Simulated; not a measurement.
# Reading g(r): 63ZnO–37GeO₂ (mol %) glass

A 63ZnO–37GeO₂ (mol %) glass at 5.10 g/cm³. The cell comes from a melt at 4000 K, run with the pair potential of Pedone and co-workers (2006) and cooled to 300 K at 50 K/ps. After that cell and atoms were relaxed with LDA, which took the density from 4.60 to 5.10 g/cm³. g(r) compares the number of pairs at each distance with that of a uniform spread of atoms, here smoothed by 0.05 Å.

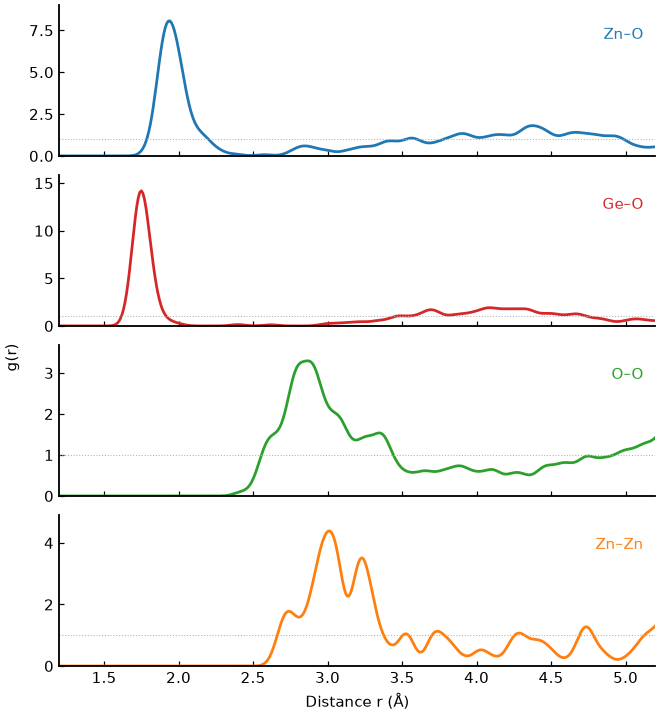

**Which pair of atoms stands closest, and where is its first peak?** Ge–O, at 1.75 Å.

**How many O neighbours has a Zn atom, and does the number depend on a cutoff?** g(r) of Zn–O peaks at 1.9 Å. Counted to 2.5 Å, a Zn atom has 4.3 O neighbours on average.

Unless a measurement is named, the values are calculated.

The run (cell relaxation, LDA, Zn27Ge16O59, 102 atoms, k-mesh 1×1×1, cutoff 420 eV) took 2.7 min on 4 threads of AMD EPYC 9R45 (Zen 5), shared host.
